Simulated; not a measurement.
# Heat capacity of SiTe₂ from its phonons

A single layer of SiTe₂ with a hexagonal cell, 3.2 Å from its lowest to its highest nuclei, a = 3.714 Å in the plane. The phonons behind the curve were computed with LDA by linear response on a 6 × 6 × 1 mesh of wavevectors (a plane-wave cutoff of 420 eV and 18 × 18 × 1 k-points).

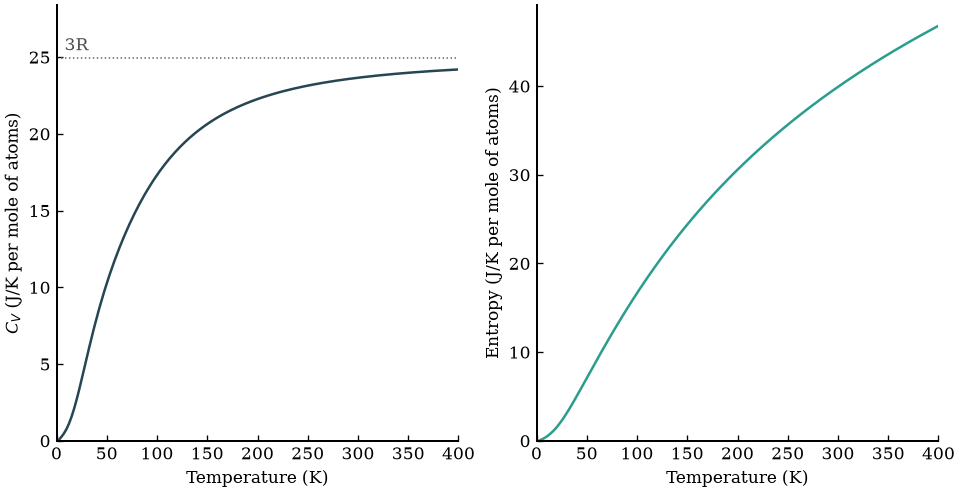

At 300 K the heat capacity is 23.7 J/K per mole of atoms, 95 % of the classical 3R = 24.9. Half of 3R is reached at 62 K and 90 % at 208 K. The highest phonon frequency is 316 cm⁻¹, which corresponds to 455 K: far below that temperature the stiffest modes are hardly excited. The vibrational entropy at 300 K is 40.2 J/K per mole of atoms. All of this is harmonic, at constant volume.

Measured cost: 18 min on 8 threads of Arm Neoverse V1, shared host (DFPT phonons, LDA, SiTe2, 3 atoms, k-mesh 18×18×1, cutoff 420 eV, q-mesh 6×6×1).
